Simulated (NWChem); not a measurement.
SiH₄S: single-point calculation (part 1 of 2)

System: SiH₄S.
Method: PBE/def2-SVP, RKS, dispersion D3(0) (NWChem 7.3.0).

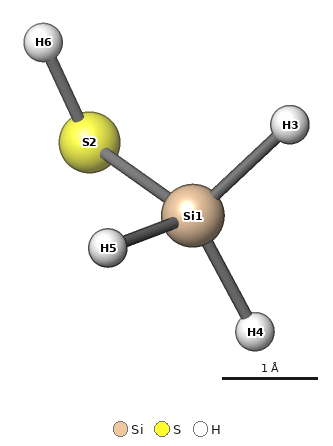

**Figure 1.** The structure as given in the input (ball-and-stick view, seen at a tilt; atoms are numbered from 1 in the order of the input). Bond lengths as drawn: H–S 1.34 Å, H–Si 1.48 Å and S–Si 2.14 Å.

**Input**
```
start h4ssi
memory total 2200 mb

geometry units angstrom noautosym nocenter noautoz
  Si     2.959070     2.139090    -2.729470
  S      0.890380     2.427190    -3.182310
  H      3.595030     3.393780    -2.253600
  H      3.572740     1.715070    -4.010230
  H      3.152110     1.085270    -1.701250
  H      0.552320     2.788410    -1.933040
  bqC     -0.457230    -0.685900    -0.348960
  bqAl     0.554170     0.788000     0.431240
  bqH     -1.071830    -1.209900     0.387340
  bqH     -1.143130    -0.296700    -1.111660
  bqH      0.184670    -1.415800    -0.849060
  bqH      0.007270     1.559000     1.709940
  bqH      1.926070     1.261300    -0.218860
end

basis spherical bse
  Si library def2-SVP
  S library def2-SVP
  H library def2-SVP
  bqC library C def2-SVP
  bqAl library Al def2-SVP
  bqH library H def2-SVP
end

dft
  xc xpbe96 cpbe96
  disp vdw 3
  grid fine
  convergence energy 1e-08
  maxiter 100
  mulliken
  noprint "final vectors analysis"
end

task dft energy
```

Command:
```bash
nwchem h4ssi.nw > h4ssi.out
```

**Output**
```
Northwest Computational Chemistry Package (NWChem) 7.3.0
             --------------------------------------------------------

           Job information
           ---------------

    nwchem branch   = 7.3.0
    use scalapack   = T
    input           = h4ssi.nw
    prefix          = h4ssi.
    data base       = ./h4ssi.db
    status          = startup
    nproc           =        1

           Memory information
           ------------------

    heap     =     72089600 doubles =      550.0 Mbytes
    stack    =     72089597 doubles =      550.0 Mbytes
    global   =    144179200 doubles =     1100.0 Mbytes (distinct from heap & stack)
    total    =    288358397 doubles =     2200.0 Mbytes
    verify   = yes
    hardfail = no

           Directory information
           ---------------------

  0 permanent = .
  0 scratch   = .

                                NWChem Input Module
                                -------------------

 Scaling coordinates for geometry "geometry" by  1.889725989
 (inverse scale =  0.529177249)

                             Geometry "geometry" -> ""
                             -------------------------

 Output coordinates in angstroms (scale by  1.889725989 to convert to a.u.)

  No.       Tag          Charge          X              Y              Z
 ---- ---------------- ---------- -------------- -------------- --------------
    1 Si                  14.0000     2.95907000     2.13909000    -2.72947000
    2 S                   16.0000     0.89038000     2.42719000    -3.18231000
    3 H                    1.0000     3.59503000     3.39378000    -2.25360000
    4 H                    1.0000     3.57274000     1.71507000    -4.01023000
    5 H                    1.0000     3.15211000     1.08527000    -1.70125000
    6 H                    1.0000     0.55232000     2.78841000    -1.93304000
    7 bqC                  0.0000    -0.45723000    -0.68590000    -0.34896000
    8 bqAl                 0.0000     0.55417000     0.78800000     0.43124000
    9 bqH                  0.0000    -1.07183000    -1.20990000     0.38734000
   10 bqH                  0.0000    -1.14313000    -0.29670000    -1.11166000
   11 bqH                  0.0000     0.18467000    -1.41580000    -0.84906000
   12 bqH                  0.0000     0.00727000     1.55900000     1.70994000
   13 bqH                  0.0000     1.92607000     1.26130000    -0.21886000

      Atomic Mass
      -----------

      Si                27.976930
      S                 31.972070
      H                  1.007825

 Effective nuclear repulsion energy (a.u.)      89.2387214065

            Nuclear Dipole moment (a.u.)
            ----------------------------
        X                 Y               Z
 ---------------- ---------------- ----------------
   125.7523072388   146.9542202485  -187.1351426903

            XYZ format geometry
            -------------------
    13
 geometry
 Si                    2.95907000     2.13909000    -2.72947000
 S                     0.89038000     2.42719000    -3.18231000
 H                     3.59503000     3.39378000    -2.25360000
 H                     3.57274000     1.71507000    -4.01023000
 H                     3.15211000     1.08527000    -1.70125000
 H                     0.55232000     2.78841000    -1.93304000
 bqC                  -0.45723000    -0.68590000    -0.34896000
 bqAl                  0.55417000     0.78800000     0.43124000
 bqH                  -1.07183000    -1.20990000     0.38734000
 bqH                  -1.14313000    -0.29670000    -1.11166000
 bqH                   0.18467000    -1.41580000    -0.84906000
 bqH                   0.00727000     1.55900000     1.70994000
 bqH                   1.92607000     1.26130000    -0.21886000

 ==============================================================================
                                internuclear distances
 ------------------------------------------------------------------------------
       center one      |      center two      | atomic units |  angstroms
 ------------------------------------------------------------------------------
    2 S                |   1 Si               |     4.03869  |     2.13718
    3 H                |   1 Si               |     2.80619  |     1.48497
    4 H                |   1 Si               |     2.80083  |     1.48214
    5 H                |   1 Si               |     2.80612  |     1.48494
    6 H                |   2 S                |     2.53916  |     1.34367
    8 bqAl             |   7 bqC              |     3.68570  |     1.95039
    9 bqH              |   7 bqC              |     2.06530  |     1.09291
    9 bqH              |   8 bqAl             |     4.86853  |     2.57632
   10 bqH              |   7 bqC              |     2.07323  |     1.09711
   10 bqH              |   8 bqAl             |     4.79482  |     2.53731
   10 bqH              |   9 bqH              |     3.31969  |     1.75671
   11 bqH              |   7 bqC              |     2.06568  |     1.09311
   11 bqH              |   8 bqAl             |     4.86671  |     2.57535
   11 bqH              |   9 bqH              |     3.35386  |     1.77479
   11 bqH              |  10 bqH              |     3.31882  |     1.75624
   12 bqH              |   7 bqC              |     5.82281  |     3.08130
   12 bqH              |   8 bqAl             |     3.00497  |     1.59016
   12 bqH              |   9 bqH              |     6.14685  |     3.25277
   12 bqH              |  10 bqH              |     6.74197  |     3.56770
   12 bqH              |  11 bqH              |     7.42289  |     3.92803
   13 bqH              |   1 Si               |     5.39177  |     2.85320
   13 bqH              |   2 S                |     6.32818  |     3.34873
   13 bqH              |   5 H                |     3.65047  |     1.93175
   13 bqH              |   7 bqC              |     5.82104  |     3.08036
   13 bqH              |   8 bqAl             |     3.00505  |     1.59021
   13 bqH              |   9 bqH              |     7.43066  |     3.93214
   13 bqH              |  10 bqH              |     6.71968  |     3.55590
   13 bqH              |  11 bqH              |     6.15148  |     3.25523
   13 bqH              |  12 bqH              |     5.17201  |     2.73691
 ------------------------------------------------------------------------------
                         number of included internuclear distances:         29
 ==============================================================================

 ==============================================================================
                                 internuclear angles
 ------------------------------------------------------------------------------
        center 1       |       center 2       |       center 3       |  degrees
 ------------------------------------------------------------------------------
    2 S                |   1 Si               |   3 H                |   111.63
    2 S                |   1 Si               |   4 H                |   104.85
    2 S                |   1 Si               |   5 H                |   111.61
    2 S                |   1 Si               |  13 bqH              |    82.96
    3 H                |   1 Si               |   4 H                |   109.96
    3 H                |   1 Si               |   5 H                |   108.79
    3 H                |   1 Si               |  13 bqH              |    97.64
    4 H                |   1 Si               |   5 H                |   109.97
    4 H                |   1 Si               |  13 bqH              |   145.31
    1 Si               |   5 H                |  13 bqH              |   112.59
    1 Si               |   2 S                |   6 H                |    94.75
    2 S                |   1 Si               |  13 bqH              |    82.96
    6 H                |   2 S                |  13 bqH              |    49.36
    1 Si               |   5 H                |  13 bqH              |   112.59
    8 bqAl             |   7 bqC              |   9 bqH              |   112.61
    8 bqAl             |   7 bqC              |  10 bqH              |   109.52
    8 bqAl             |   7 bqC              |  11 bqH              |   112.53
    7 bqC              |   8 bqAl             |  12 bqH              |   120.65
    7 bqC              |   8 bqAl             |  13 bqH              |   120.58
    9 bqH              |   7 bqC              |  10 bqH              |   106.67
    9 bqH              |   7 bqC              |  11 bqH              |   108.56
    9 bqH              |   7 bqC              |  12 bqH              |    89.08
    9 bqH              |   7 bqC              |  13 bqH              |   135.21
   10 bqH              |   7 bqC              |  11 bqH              |   106.62
   10 bqH              |   7 bqC              |  12 bqH              |   107.48
   10 bqH              |   7 bqC              |  13 bqH              |   106.79
   11 bqH              |   7 bqC              |  12 bqH              |   134.72
   11 bqH              |   7 bqC              |  13 bqH              |    89.26
    7 bqC              |  13 bqH              |  12 bqH              |    63.65
    8 bqAl             |   7 bqC              |   9 bqH              |   112.61
    8 bqAl             |   7 bqC              |  10 bqH              |   109.52
    8 bqAl             |   7 bqC              |  11 bqH              |   112.53
    7 bqC              |   8 bqAl             |  12 bqH              |   120.65
    7 bqC              |   8 bqAl             |  13 bqH              |   120.58
    8 bqAl             |  10 bqH              |   9 bqH              |    71.11
    8 bqAl             |  11 bqH              |   9 bqH              |    69.88
    9 bqH              |   8 bqAl             |  12 bqH              |    99.94
    9 bqH              |   8 bqAl             |  13 bqH              |   140.20
    8 bqAl             |  10 bqH              |  11 bqH              |    71.08
   10 bqH              |   8 bqAl             |  12 bqH              |   117.79
   10 bqH              |   8 bqAl             |  13 bqH              |   117.11
   11 bqH              |   8 bqAl             |  12 bqH              |   139.94
   11 bqH              |   8 bqAl             |  13 bqH              |   100.09
   12 bqH              |   8 bqAl             |  13 bqH              |   118.76
    9 bqH              |   7 bqC              |   8 bqAl             |   112.61
    9 bqH              |   7 bqC              |  10 bqH              |   106.67
    9 bqH              |   7 bqC              |  11 bqH              |   108.56
    9 bqH              |   7 bqC              |  12 bqH              |    89.08
    9 bqH              |   7 bqC              |  13 bqH              |   135.21
    9 bqH              |  10 bqH              |   8 bqAl             |    71.11
    9 bqH              |  11 bqH              |   8 bqAl             |    69.88
    9 bqH              |   8 bqAl             |  12 bqH              |    99.94
    9 bqH              |   8 bqAl             |  13 bqH              |   140.20
    9 bqH              |  10 bqH              |  11 bqH              |    60.69
   10 bqH              |   9 bqH              |  12 bqH              |    85.29
    9 bqH              |  10 bqH              |  13 bqH              |    88.77
   11 bqH              |   9 bqH              |  12 bqH              |    98.46
    9 bqH              |  11 bqH              |  13 bqH              |    98.54
    9 bqH              |  12 bqH              |  13 bqH              |    81.57
   10 bqH              |   7 bqC              |   8 bqAl             |   109.52
   10 bqH              |   7 bqC              |   9 bqH              |   106.67
   10 bqH              |   7 bqC              |  11 bqH              |   106.62
   10 bqH              |   7 bqC              |  12 bqH              |   107.48
   10 bqH              |   7 bqC              |  13 bqH              |   106.79
    8 bqAl             |  10 bqH              |   9 bqH              |    71.11
    8 bqAl             |  10 bqH              |  11 bqH              |    71.08
   10 bqH              |   8 bqAl             |  12 bqH              |   117.79
   10 bqH              |   8 bqAl             |  13 bqH              |   117.11
    9 bqH              |  10 bqH              |  11 bqH              |    60.69
   10 bqH              |   9 bqH              |  12 bqH              |    85.29
    9 bqH              |  10 bqH              |  13 bqH              |    88.77
   11 bqH              |  10 bqH              |  12 bqH              |    88.25
   10 bqH              |  11 bqH              |  13 bqH              |    84.80
   10 bqH              |  13 bqH              |  12 bqH              |    67.63
   11 bqH              |   7 bqC              |   8 bqAl             |   112.53
   11 bqH              |   7 bqC              |   9 bqH              |   108.56
   11 bqH              |   7 bqC              |  10 bqH              |   106.62
   11 bqH              |   7 bqC              |  12 bqH              |   134.72
   11 bqH              |   7 bqC              |  13 bqH              |    89.26
    8 bqAl             |  11 bqH              |   9 bqH              |    69.88
   11 bqH              |  10 bqH              |   8 bqAl             |    71.08
   11 bqH              |   8 bqAl             |  12 bqH              |   139.94
   11 bqH              |   8 bqAl             |  13 bqH              |   100.09
   11 bqH              |  10 bqH              |   9 bqH              |    60.69
   11 bqH              |   9 bqH              |  12 bqH              |    98.46
    9 bqH              |  11 bqH              |  13 bqH              |    98.54
   11 bqH              |  10 bqH              |  12 bqH              |    88.25
   10 bqH              |  11 bqH              |  13 bqH              |    84.80
   11 bqH              |  13 bqH              |  12 bqH              |    81.42
   12 bqH              |   8 bqAl             |   7 bqC              |   120.65
   12 bqH              |   7 bqC              |   9 bqH              |    89.08
   12 bqH              |   7 bqC              |  10 bqH              |   107.48
   12 bqH              |   7 bqC              |  11 bqH              |   134.72
   12 bqH              |  13 bqH              |   7 bqC              |    63.65
   12 bqH              |   8 bqAl             |   9 bqH              |    99.94
   12 bqH              |   8 bqAl             |  10 bqH              |   117.79
```

Timing: the NWChem run behind this (6 atoms in its input) took 17 s of wall time on one thread of AMD EPYC 9R14 (Zen 4). The host was shared with other jobs, which can slow a run.
